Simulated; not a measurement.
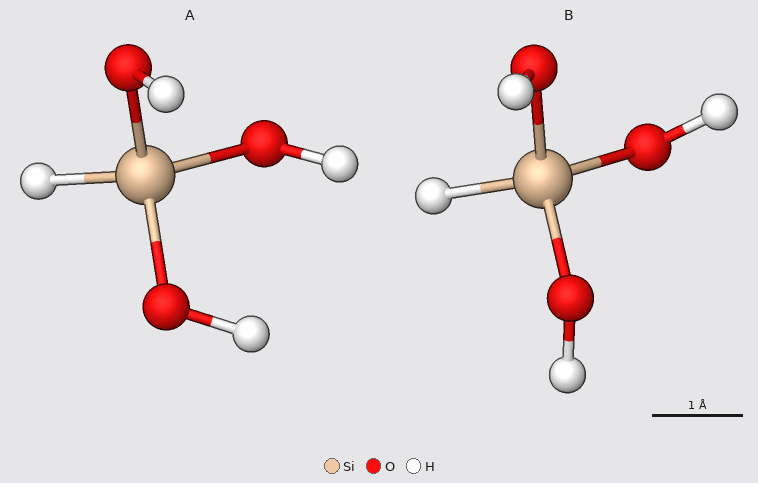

Two geometries of SiH$_{4}$O$_{3}$, drawn at one scale. One is the start of a relaxation, the other its converged end. The picture is a ball-and-stick view, seen from a free direction.

All numbers below come from RKS PBE0-D4/def2-SVP. (no spin polarisation; force threshold 0.02 eV/Å; at most 40 steps)

Question: Which of the two is the end point?

Answer: Structure B is the relaxed one. The run prepares the start of a later molecular dynamics calculation, from a guessed geometry. The largest move after the best rigid fit is that of an H atom, 0.84 Å. Largest moves by element: H 0.84 Å, O 0.37 Å, Si 0.22 Å. Some distances before and after: H–O 1.010 → 0.961 Å, O–Si 1.679 → 1.651 Å, H–Si 1.460 → 1.481 Å. Among the angles between lasting bonds that change: Si–O–H 109.5° → 117.5°, Si–O–H 109.5° → 116.0°, Si–O–H 109.5° → 115.2°. Among other motions, groups turn about O–Si by about 80°, O–Si by about 45°, O–Si by about 35°. After 12 accepted moves (15 points after the start) the energy has fallen by 8.93 kcal/mol. The largest force component goes from 2 to 0.018 eV/Å. The line search rejected the trial steps at points 8, 10, 14 of the run, counted from 0. Cost: 47 s on 1 thread of Arm Neoverse V1 (shared host), peak memory 0.15 GiB.
